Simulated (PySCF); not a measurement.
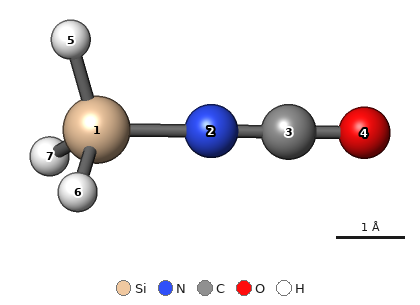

Figure 1. The input geometry (ball-and-stick view, seen at a tilt; atoms are numbered from 1 in the order of the input).

## Single-point calculation of CH₃NOSi

- system: CH₃NOSi (Si(NCO)H3)
- method: DF-CCSD(T)/aug-pcseg-1, RHF (PySCF 2.14.0)

The geometry was optimised with HF/LANL08.

**The program's output**
```
converged SCF energy = -457.847739569382

WARN: Even tempered Gaussians are generated as DF auxbasis for  C N H O Si

WARN: Even tempered Gaussians are generated as DF auxbasis for  C N H O Si

E(RCCSD) = -458.4368756112282  E_corr = -0.5891360418460589
RCCSD(T) correction = -0.0225559359388088
E(DF-CCSD(T)) = -458.459431547
**** MO energy ****
MO #1   energy= -68.7887514551876  occ= 2
MO #2   energy= -20.5891293816751  occ= 2
MO #3   energy= -15.5641659494744  occ= 2
MO #4   energy= -11.3946912171588  occ= 2
MO #5   energy= -6.15823598729483  occ= 2
MO #6   energy= -4.27437344598834  occ= 2
MO #7   energy= -4.27297110638695  occ= 2
MO #8   energy= -4.27297100854403  occ= 2
MO #9   energy= -1.47773142142071  occ= 2
MO #10  energy= -1.2625769597438   occ= 2
MO #11  energy= -0.842591818991453 occ= 2
MO #12  energy= -0.728673405775551 occ= 2
MO #13  energy= -0.657375372089387 occ= 2
MO #14  energy= -0.657375125498289 occ= 2
MO #15  energy= -0.647228658748234 occ= 2
MO #16  energy= -0.526997139809561 occ= 2
MO #17  energy= -0.526996147304352 occ= 2
MO #18  energy= -0.442379132950202 occ= 2
MO #19  energy= -0.442378205548978 occ= 2
MO #20  energy= 0.0318555430693115 occ= 0
MO #21  energy= 0.0362662171790537 occ= 0
MO #22  energy= 0.0386151496352124 occ= 0
MO #23  energy= 0.0386166620963442 occ= 0
MO #24  energy= 0.0780297409413468 occ= 0
MO #25  energy= 0.0780334196203886 occ= 0
MO #26  energy= 0.0796249730858151 occ= 0
MO #27  energy= 0.0877694412609995 occ= 0
MO #28  energy= 0.0877928204822103 occ= 0
MO #29  energy= 0.10320398209527   occ= 0
MO #30  energy= 0.123487518259642  occ= 0
MO #31  energy= 0.143104774210628  occ= 0
MO #32  energy= 0.143112673336823  occ= 0
MO #33  energy= 0.151818592410712  occ= 0
MO #34  energy= 0.181377311031381  occ= 0
MO #35  energy= 0.18141622059332   occ= 0
MO #36  energy= 0.190145418308505  occ= 0
MO #37  energy= 0.190353174122895  occ= 0
MO #38  energy= 0.190394077955487  occ= 0
MO #39  energy= 0.240643380624169  occ= 0
MO #40  energy= 0.249403697251623  occ= 0
MO #41  energy= 0.24942523409992   occ= 0
MO #42  energy= 0.254170875967338  occ= 0
MO #43  energy= 0.254267831877045  occ= 0
MO #44  energy= 0.261736813033237  occ= 0
MO #45  energy= 0.261743322583031  occ= 0
MO #46  energy= 0.268635013964113  occ= 0
MO #47  energy= 0.279155393246476  occ= 0
MO #48  energy= 0.286767640401012  occ= 0
MO #49  energy= 0.302999671983567  occ= 0
MO #50  energy= 0.303088140894567  occ= 0
MO #51  energy= 0.311026232661988  occ= 0
MO #52  energy= 0.345934392132899  occ= 0
MO #53  energy= 0.34599349943541   occ= 0
MO #54  energy= 0.349285880536012  occ= 0
MO #55  energy= 0.37743710135944   occ= 0
MO #56  energy= 0.377467462965339  occ= 0
MO #57  energy= 0.393581795110059  occ= 0
MO #58  energy= 0.395154846807862  occ= 0
MO #59  energy= 0.397565228571001  occ= 0
MO #60  energy= 0.397575349296541  occ= 0
MO #61  energy= 0.511422873195193  occ= 0
MO #62  energy= 0.511487176870438  occ= 0
MO #63  energy= 0.522658010993002  occ= 0
MO #64  energy= 0.546639844930698  occ= 0
MO #65  energy= 0.546704831667459  occ= 0
MO #66  energy= 0.565379977639503  occ= 0
MO #67  energy= 0.593388367815214  occ= 0
MO #68  energy= 0.593479812194038  occ= 0
MO #69  energy= 0.635557486816449  occ= 0
MO #70  energy= 0.686279769666834  occ= 0
MO #71  energy= 0.701114292265135  occ= 0
MO #72  energy= 0.701116040270273  occ= 0
MO #73  energy= 0.764305733820274  occ= 0
MO #74  energy= 0.764404833227239  occ= 0
MO #75  energy= 0.770681948407613  occ= 0
MO #76  energy= 0.770715995050824  occ= 0
MO #77  energy= 0.800100830366918  occ= 0
MO #78  energy= 0.845172875146711  occ= 0
MO #79  energy= 0.878886510505534  occ= 0
MO #80  energy= 0.878992253815299  occ= 0
MO #81  energy= 0.916982246024027  occ= 0
MO #82  energy= 0.917053408352331  occ= 0
MO #83  energy= 0.960619800724258  occ= 0
MO #84  energy= 1.12735086313358   occ= 0
MO #85  energy= 1.21913324048634   occ= 0
MO #86  energy= 1.21933918430547   occ= 0
MO #87  energy= 1.23078699065157   occ= 0
MO #88  energy= 1.36801170425524   occ= 0
MO #89  energy= 1.36805906648375   occ= 0
MO #90  energy= 1.47130621227883   occ= 0
MO #91  energy= 1.47145751033765   occ= 0
MO #92  energy= 1.49584834346383   occ= 0
MO #93  energy= 1.59130226412008   occ= 0
MO #94  energy= 1.698422401664     occ= 0
MO #95  energy= 1.6985513097234    occ= 0
MO #96  energy= 1.73302069207463   occ= 0
MO #97  energy= 1.88580735976124   occ= 0
MO #98  energy= 1.99321428036287   occ= 0
MO #99  energy= 1.99326601245985   occ= 0
MO #100 energy= 2.00155239299104   occ= 0
MO #101 energy= 2.00157142615921   occ= 0
MO #102 energy= 2.09179067955023   occ= 0
MO #103 energy= 2.114931539644     occ= 0
MO #104 energy= 2.24548677675821   occ= 0
MO #105 energy= 2.24568594310273   occ= 0
MO #106 energy= 2.37931453584246   occ= 0
MO #107 energy= 2.41948252863177   occ= 0
MO #108 energy= 2.41950953377745   occ= 0
MO #109 energy= 2.48767866286041   occ= 0
MO #110 energy= 2.48784302522105   occ= 0
MO #111 energy= 2.59166340425589   occ= 0
MO #112 energy= 2.69564237503183   occ= 0
MO #113 energy= 2.75321501390342   occ= 0
MO #114 energy= 2.75326226862779   occ= 0
MO #115 energy= 2.84537637690606   occ= 0
MO #116 energy= 2.8454229576581    occ= 0
MO #117 energy= 2.98841178900178   occ= 0
MO #118 energy= 2.98841589569866   occ= 0
MO #119 energy= 3.45000665841473   occ= 0
MO #120 energy= 3.65336537725108   occ= 0
MO #121 energy= 3.65337264181182   occ= 0
MO #122 energy= 3.81007078952277   occ= 0
MO #123 energy= 4.10358266170045   occ= 0
 ** Mulliken atomic charges  **
charge of    0Si =      0.83861
charge of    1N =     -0.62202
charge of    2C =      0.64838
charge of    3O =     -0.45013
charge of    4H =     -0.13828
charge of    5H =     -0.13829
charge of    6H =     -0.13827
Dipole moment(X, Y, Z, Debye): -0.03791,  0.03418, -2.63306
```

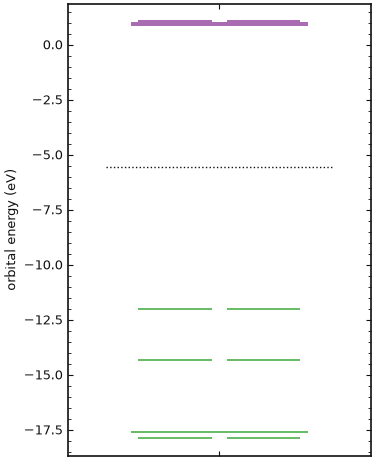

Figure 2. Orbital energies near the frontier (SCF reference); the dotted line parts filled from empty levels, and levels within 0.02 eV of each other stand side by side. Highest filled −12.04 eV, lowest empty 0.87 eV, 12.91 eV apart.

This output came from the following input.

**Input (calc.py)**
```python
# Si(NCO)H3
from pyscf import gto, scf, cc

mol = gto.M(
    atom='''
Si      -0.026156       0.023090      -1.043373
N       -0.001627      -0.000533       0.695439
C        0.015937      -0.014324       1.868103
O        0.033041      -0.028033       3.015903
H        1.340515      -0.004714      -1.527595
H       -0.689585       1.235692      -1.482116
H       -0.749086      -1.142830      -1.513488
''',
    max_memory=1860,
    verbose=3,
    basis='aug-pcseg-1',
)

mf = scf.RHF(mol)
mf.kernel()

mycc = cc.CCSD(mf, frozen=8).density_fit()
mycc.kernel()
e_t = mycc.ccsd_t()
e_tot = mycc.e_tot + e_t
print('E(%s) = %.9f' % ('DF-CCSD(T)', e_tot))
mf.analyze()
```

Launched with:
```bash
OMP_NUM_THREADS=1 python calc.py
```

**Summary**

| quantity | value |
| --- | --- |
| outcome | converged |
| total energy | −458.459432 hartree |
| SCF energy | −457.847740 hartree |
| correlation energy | −0.611692 hartree |
| (T) correction | −0.022556 hartree |
| basis functions | 123 |
| T1 diagnostic | 0.015 |
| HOMO of the SCF reference | −12.04 eV |
| LUMO of the SCF reference | 0.87 eV |
| hardware | 1 thread of AMD EPYC (Zen 3), 189 GiB of memory available, shared host |
| wall time | 4.5 min |
| peak memory | 0.96 GiB |
